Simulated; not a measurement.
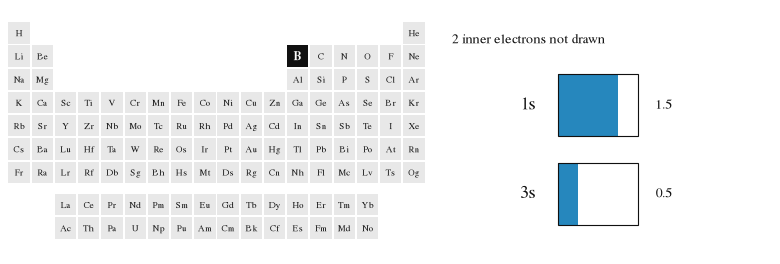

Figure 1. Left, the place of boron in the periodic table; right, the outer shells as the input fills them: a box for each of the 2l + 1 orbitals, shaded by the share of the shell that is filled, with the electron count at the right.

Atomic calculation, with input and output: B⁺

The B⁺ ion in the configuration 1s1.5 2s2 3s0.5 (1s: 1 up, 0.5 down, 3s: 0.5 up, 0 down). Computed at this level: scalar-relativistic Kohn-Sham, Wu-Cohen GGA, spin-polarised, spherical densities, point nucleus (the in-house radial solver).

**The input**
```
Z 5
configuration 1s1.5 2s2 3s0.5
relativity scalar-relativistic
functional wc,pbe
spin polarised
nucleus point
c 137.035999084
```

Energies in input and log are in hartree, lengths in bohr.

**Output**
```
1s      1   1.0000          -8.20353304
2s      1   1.0000          -0.92326957
3s      1   0.5000          -0.23415227
1s      2   0.5000          -7.88834567
2s      2   1.0000          -0.90469996
3s      2   0.0000          -0.19974250
Etot -20.577798714936122
Ekin 20.523106554675586
Encl -45.57513023583322
Eh 7.29502251597371
Exc -2.8207975497521955
err 1.9307658221499706e-09
it 17
```

**Orbitals**

```csv
orbital,occupation,energy (eV),⟨r⟩ (bohr),outer maximum (bohr)
1s up,1,−223.230,0.3166,0.206
1s down,0.5,−214.653,0.3210,0.208
2s up,1,−25.123,1.598,1.32
2s down,1,−24.618,1.615,1.33
3s up,0.5,−6.372,4.823,4.41
```

**Slater integrals of the outer shells (hartree)**

```csv
integral,value
"F0(3s,3s)",0.1864
"F0(3s,2s)",0.2406
"G0(3s,2s)",0.0154
"F0(3s,1s)",0.2670
"G0(3s,1s)",0.0079
"F0(2s,2s)",0.5666
"F0(2s,1s)",0.7946
"G0(2s,1s)",0.0631
```

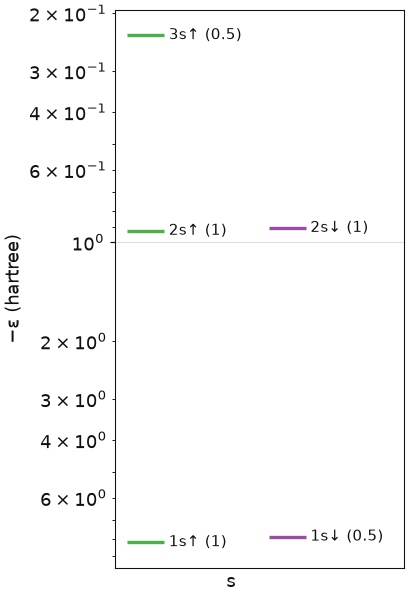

Figure 2. All occupied levels, on a logarithmic scale of binding energy, are drawn by angular momentum (occupations in brackets, up spins at the left of each column and down spins at the right). The highest occupied level is 3s up at −0.234 hartree. From the top down the occupied levels run 3s up (−0.234 hartree), 2s down (−0.905 hartree), 2s up (−0.923 hartree), 1s down (−7.89 hartree), 1s up (−8.20 hartree). The largest exchange splitting (down less up) among the shells drawn in both spins is that of 1s, 0.315 hartree. The open 1s shell lies under a filled one.

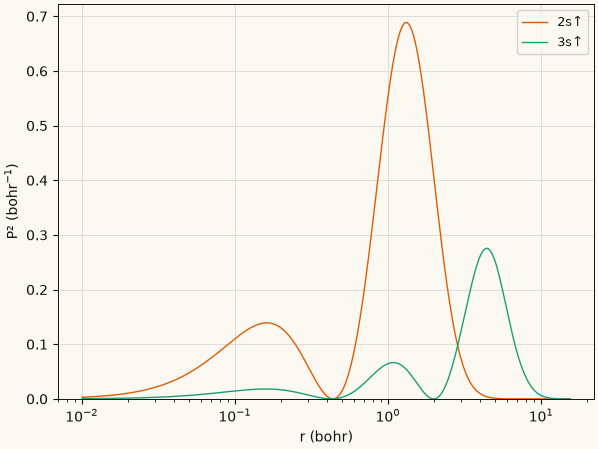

Figure 3. The radial probability densities P² of 3s up and 2s up. 2s up: outer maximum at 1.32 bohr, ⟨r⟩ = 1.60 bohr, 1 node, eigenvalue −25.1 eV; 3s up: outer maximum at 4.41 bohr, ⟨r⟩ = 4.82 bohr, 2 nodes, eigenvalue −6.37 eV.

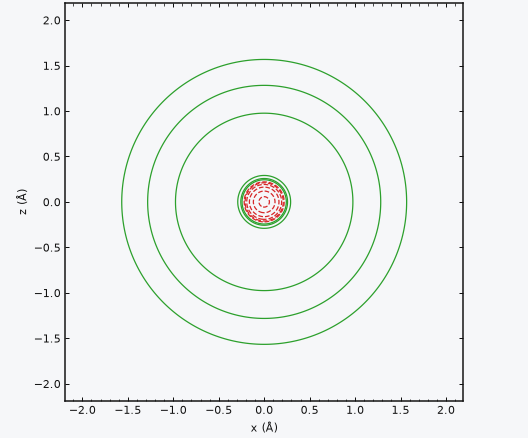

Figure 4. The 2s orbital of up spin. In the xz plane through the nucleus, contours of ψ are drawn, solid for positive and dashed for negative values, each about twice the one before. (1 bohr = 0.529 Å.) The radial function comes from the spherical calculation and is multiplied by a real spherical harmonic; the overall sign is chosen so that the largest lobe of P(r) is positive; at the scalar-relativistic level it is the large component. It has no angular node and 1 radial node, at r = 0.437 bohr. The outermost maximum of P² lies at 1.32 bohr, ⟨r⟩ = 1.60 bohr, 90 % of the charge lies within 2.48 bohr, and the eigenvalue is −25.1 eV, with 1 electron in the shell for this spin.

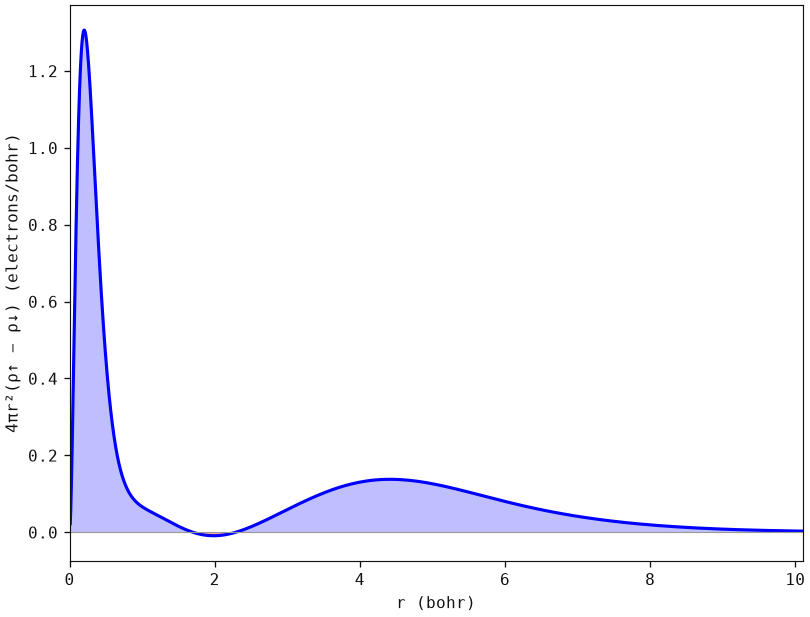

Figure 5. The radial spin density. The curve integrates to 1 unpaired electron, held by 1s (+0.5) and 3s (+0.5). Its largest value, 1.31 electrons/bohr, lies near r = 0.20 bohr. Regions of the opposite sign hold 0.0036 electrons in all, from the polarisation of filled shells.

**Key numbers**

| quantity | value |
| --- | --- |
| outcome | converged |
| total energy | −20.577799 hartree |
| kinetic energy | 20.523107 hartree |
| electron–nucleus energy | −45.575130 hartree |
| Hartree energy | 7.295023 hartree |
| exchange–correlation energy | −2.820798 hartree |
| radius at density 0.001 e/bohr³ | 3.54 bohr |
| SCF iterations | 17 |
| hardware | 1 CPU thread, shared host |

The run behind this took 0.08 s of wall time on one thread (processor not recorded).
